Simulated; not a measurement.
# What a change does: single-point calculation on In

System: In (C2/m, 1 atom in the cell).
Method of run A: DFT, revPBE0, plane waves (420 eV) with PAW, scalar-relativistic, no spin polarisation.

The geometry comes from this level: revPBE. Text and figures count atoms from 1; the logs count them from 0 in places.

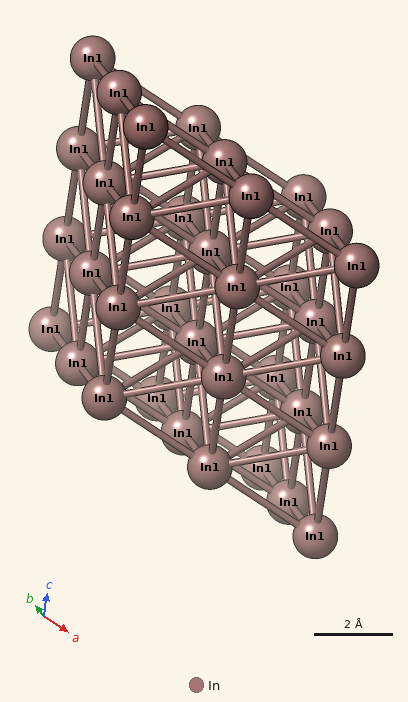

Fig. 1: The input geometry (ball-and-stick view of the cell of the calculation, repeated 2 × 2 × 3, seen slightly off an axis; atoms are numbered from 1 in the order of the input). Near neighbours in the crystal (not all of them lie inside the picture): In has 12 In at 3.34 to 3.51 Å.

## Input file, run A
```yaml
crystal:
  lattice:
    - [-1.6647733017, 1.716303604, 2.5544270685]
    - [1.716303604, -1.6647733017, 2.5544270685]
    - [1.6220455331, 1.6220455331, -2.5205664708]
  atoms:
    - { symbol: In, position: [0.0, 0.0, 0.0] }
hamiltonian:
  xc: revpbe0
  pseudopotentials:
    kind: paw
    paw:
      In: "pseudopotentials/In.paw"
basis:
  ecutwfc: 420
  fft_grid_basis: typed
kpoints:
  mp_grid: { grid: [6, 6, 7], shift: [0, 0, 0] }
magnetization:
  spin_polarized: false
scf:
  occupations: { method: fermi_dirac, width: 0.1 }
```

Hardware: 4 threads of an x86-64 CPU, shared host.

## Output, shortened to warnings, some set-up lines, iterations and results (run A)
```
Basis set: ecut = 420 eV, 557 PW (Γ)
Symmetry: 4 space group operations
k-points: 76 of 252
Initial density: superposition of atomic densities (neutral atoms: chi_scale 0, normalization atom), corrected by the library's trained network
[...]
SCF iter   1: F=—  HF=-5603.858069 eV  |F-HF|=—  |Δ(HF+E_count)|=         —  Δρ=3.90e-3  dr2=2.29e-3  ethr=1.77e-3  ⟨swp⟩=10.3  Hψ=4096  notcnv=0
SCF iter   2: F=—  HF=-5603.857889 eV  |F-HF|=—  |Δ(HF+E_count)|=   1.80e-4  Δρ=1.77e-3  dr2=4.91e-4  ethr=1.76e-5  ⟨swp⟩=3.2  Hψ=1852  notcnv=0  defer=6
SCF iter   3: F=—  HF=-5603.857861 eV  |F-HF|=—  |Δ(HF+E_count)|=   2.73e-5  Δρ=2.77e-4  dr2=1.37e-5  ethr=9.93e-8  ⟨swp⟩=4.1  Hψ=3664  notcnv=0  defer=1
SCF iter   4: F=—  HF=-5603.857863 eV  |F-HF|=—  |Δ(HF+E_count)|=   2.08e-6  Δρ=3.71e-5  dr2=1.51e-7  ethr=9.93e-8  ⟨swp⟩=2.9  Hψ=1442  notcnv=0  defer=1
SCF iter   5: F=—  HF=-5603.857864 eV  |F-HF|=—  |Δ(HF+E_count)|=   1.62e-7  Δρ=4.55e-6  dr2=4.38e-9  ethr=1.16e-9  ⟨swp⟩=4.3  Hψ=2061  notcnv=0  defer=1
[... 11 lines ...]
SCF iter   1: F=—  HF=-5605.488200 eV  |F-HF|=—  |Δ(HF+E_count)|=         —  Δρ=8.66e-5  dr2=2.37e-5  ethr=6.51e-7  ⟨swp⟩=2.7  Hψ=1725  notcnv=0
SCF iter   2: F=—  HF=-5605.488723 eV  |F-HF|=—  |Δ(HF+E_count)|=   5.23e-4  Δρ=9.26e-6  dr2=6.56e-6  ethr=2.51e-10  ⟨swp⟩=3.0  Hψ=3660  notcnv=0  defer=19
SCF iter   3: F=—  HF=-5605.488735 eV  |F-HF|=—  |Δ(HF+E_count)|=   1.17e-5  Δρ=3.77e-5  dr2=4.04e-7  ethr=2.51e-10  ⟨swp⟩=4.3  Hψ=2501  notcnv=0  defer=2
SCF iter   4: F=-5605.488735 eV  HF=-5605.488735 eV  |F-HF|=2.62e-9  |Δ(HF+E_count)|=   1.24e-7  Δρ=7.30e-6  dr2=5.33e-8  ethr=2.51e-10  ⟨swp⟩=4.0  Hψ=2234  notcnv=0  defer=2
SCF 3 converged in 4 iterations: F = -5605.488735 eV  dr2 = 5.33e-8
hybrid outer 2: dexx = +8.305e-6 eV, tail = 1.13e-7 eV, Δε = 2.25e-2 eV (about 1.92e-3 eV left of the loop's levels)
hybrid SCF converged: 2 outer / 12 inner (+6 warm-up), last move |dexx| = 8.30e-6 eV, tail = 1.13e-7 eV
Stability not checked: this state was not tested for a lower state beside it, because the functional holds exact exchange (a hybrid, or Hartree-Fock), whose exchange loop this test does not read (fock_operator; see scf.lower_state_search)
Free energy (F): -5605.488735 eV
Frozen-core exchange: fock
Harris-Foulkes:  -5605.488735 eV  (|F-HF|=2.62e-9)
Internal energy: -5605.482326 eV  (E = F + TS)
E sigma→0 (E₀):  -5605.485530 eV
Entropy (-TS):   -0.006409 eV (-6.409 meV/atom)
Fermi energy:    9.298069 eV
--- Per-component energies (eV) ---
  E_band       = -64.585322
  E_kinetic    = 240.460436
  E_local      = -1127.271734  (includes V_loc(G=0)·N_el)
  E_nonlocal   = 365.685405
  E_hartree    = 442.278043
  E_xc         = -165.644992
  E_vxc        = -76.228408  (∫ρ·V_xc dr)
  E_exx        = -37.240704  (= α·E_x^exact, valence–valence)
  E_paw        = -4173.456670  (= ΣΔE_a)
  E_vpaw       = -277.305684  (= ΣTr[D̂ρ^β])
  E_aug_tail   = 0.000026  (compensation charges beyond the density's cutoff)
  E_ewald      = -1150.851821
  E_core_change = 0.559685  (= ΣΔE_core)
  E_smearing   = -0.006409  (= −TS)
  E_closure    = -0.000000  (closes the sum)
  Σ components = -5605.488735   (vs F -5605.488735, Δ=9.09e-13)
  guard bands above this table: 2 of the run's 11 bands. The solve was not asked for them (output.publish_guard_bands: true or output.eigenvalues: true publishes all)
```

The input of run B differs as follows (lines with − go, lines with + come):
```diff
-  xc: revpbe0
+  xc: revpbe
```

Predict how the results change.

The total energies belong to different methods, so their difference says nothing on which is more stable or more accurate. The functional changes from revpbe0 to revPBE. The SCF takes 6 iterations against 18.

## Output, shortened to warnings, some set-up lines, iterations and results (run B)
```
Basis set: ecut = 420 eV, 557 PW (Γ)
Symmetry: 4 space group operations
k-points: 76 of 252
Initial density: superposition of atomic densities (neutral atoms: chi_scale 0, normalization atom), corrected by the library's trained network
[...]
SCF iter   1: F=—  HF=-5603.857539 eV  |F-HF|=—  |Δ(HF+E_count)|=         —  Δρ=3.07e-3  dr2=1.40e-3  ethr=1.77e-3  ⟨swp⟩=5.0  Hψ=4907  notcnv=0
SCF iter   2: F=—  HF=-5603.856991 eV  |F-HF|=—  |Δ(HF+E_count)|=   5.47e-4  Δρ=1.32e-3  dr2=3.07e-4  ethr=1.08e-5  ⟨swp⟩=2.2  Hψ=1838  notcnv=0
SCF iter   3: F=—  HF=-5603.857030 eV  |F-HF|=—  |Δ(HF+E_count)|=   3.86e-5  Δρ=4.78e-4  dr2=3.89e-5  ethr=2.36e-6  ⟨swp⟩=1.0  Hψ=821  notcnv=0
SCF iter   4: F=—  HF=-5603.857024 eV  |F-HF|=—  |Δ(HF+E_count)|=   5.74e-6  Δρ=3.23e-5  dr2=1.80e-7  ethr=2.99e-7  ⟨swp⟩=2.1  Hψ=1249  notcnv=0
SCF iter   5: F=-5603.857025 eV  HF=-5603.857025 eV  |F-HF|=7.52e-8  |Δ(HF+E_count)|=   7.51e-7  Δρ=2.09e-5  dr2=7.34e-8  ethr=1.39e-9  ⟨swp⟩=2.0  Hψ=1330  notcnv=0
SCF iter   6: F=-5603.857025 eV  HF=-5603.857025 eV  |F-HF|=2.07e-9  |Δ(HF+E_count)|=   3.45e-8  Δρ=3.50e-6  dr2=1.68e-9  ethr=5.65e-10  ⟨swp⟩=1.0  Hψ=2373  notcnv=0
SCF 1 converged in 6 iterations: F = -5603.857025 eV  dr2 = 1.68e-9
SCF converged after 6 iterations
Free energy (F): -5603.857025 eV
Harris-Foulkes:  -5603.857025 eV  (|F-HF|=2.07e-9)
Internal energy: -5603.838157 eV  (E = F + TS)
E sigma→0 (E₀):  -5603.847591 eV
Entropy (-TS):   -0.018868 eV (-18.868 meV/atom)
Fermi energy:    9.276197 eV
--- Per-component energies (eV) ---
  E_band       = -36.224739
  E_kinetic    = 240.363405
  E_local      = -1126.294585  (includes V_loc(G=0)·N_el)
  E_nonlocal   = 365.844154
  E_hartree    = 440.847705
  E_xc         = -215.894118
  E_vxc        = -99.027533  (∫ρ·V_xc dr)
  E_paw        = -4157.901245  (= ΣΔE_a)
  E_vpaw       = -298.807095  (= ΣTr[D̂ρ^β])
  E_aug_tail   = 0.000026  (compensation charges beyond the density's cutoff)
  E_ewald      = -1150.851821
  E_core_change = 0.048322  (= ΣΔE_core)
  E_smearing   = -0.018868  (= −TS)
  E_closure    = 0.000000  (closes the sum)
  Σ components = -5603.857025   (vs F -5603.857025, Δ=0.00e0)
```

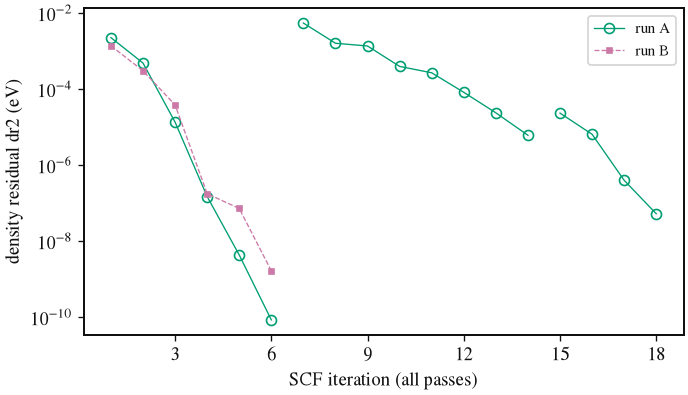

Fig. 2: Convergence of the two runs: density residual dr2 against the SCF iteration. A break in a curve parts two SCF passes. Run A takes 18 iterations in all, and run B takes 6.

## The two runs side by side

| quantity | run A | run B |
| --- | --- | --- |
| outcome | converged | converged |
| free energy per atom (eV) | −5605.4887 | −5603.8570 |
| energy per atom, smearing taken to zero (eV) | −5605.4855 | −5603.8476 |
| SCF iterations | 18 | 6 |
| irreducible k-points | 76 | 76 |
| plane waves at Γ | 557 | 557 |
| wall time (shared host) | 9.4 s | 0.56 s |
